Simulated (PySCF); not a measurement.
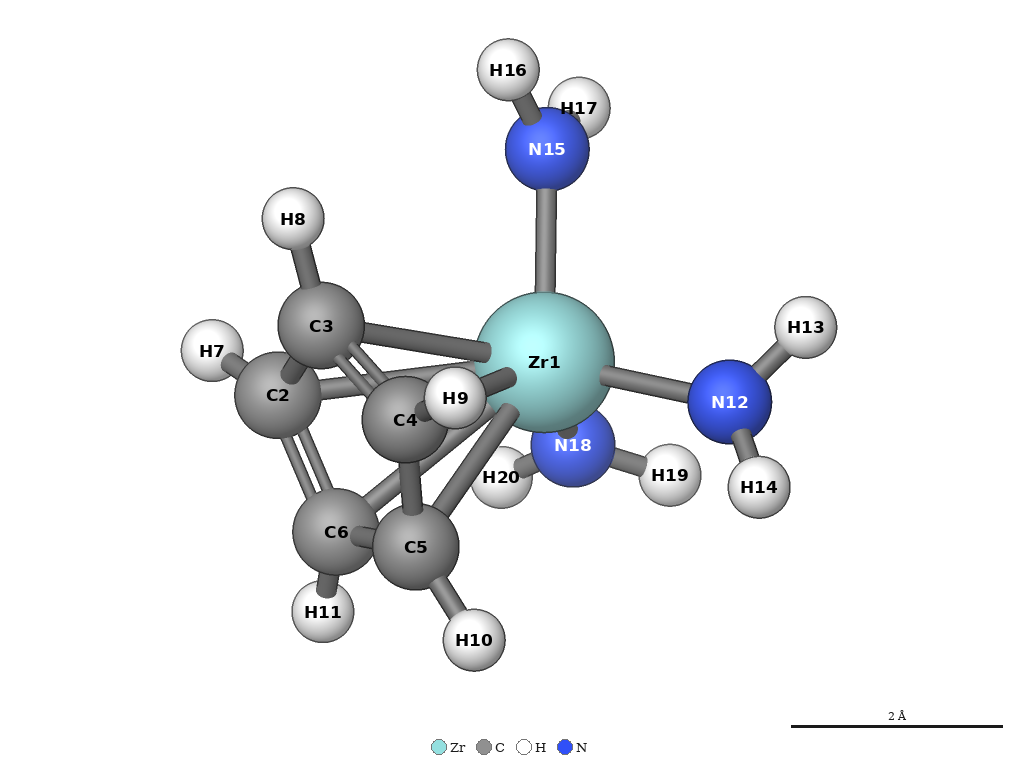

Atoms carry their numbers in the input. The species is neutral and a spin singlet. Computed geometry: PBE0-D3(BJ)/def2-SVP optimisation. No frequency run is at hand to confirm it as a minimum.

### What is the geometry at N15?

N15 has 3 neighbours (Zr1 at 2.05, H16 at 1.02, H17 at 1.02 Å); the arrangement is trigonal planar.

### Describe the coordination of atom 12.

N12 has 3 neighbours (Zr1 at 2.05, H13 at 1.02, H14 at 1.02 Å); the arrangement is trigonal planar.

### What is the geometry at N18?

N18 has 3 neighbours (Zr1 at 2.05, H19 at 1.02, H20 at 1.02 Å); the arrangement is trigonal planar.

### What is the dihedral angle Zr1–C4–C5–C6?

67° in size, that is gauche.

Time and hardware: the PBE0-D3(BJ)/def2-SVP geometry optimisation behind this (20 atoms in its input) took 5.9 min on one thread of Arm Neoverse V1, with a peak memory of 0.95 GiB. The host was shared, so the time is rough.
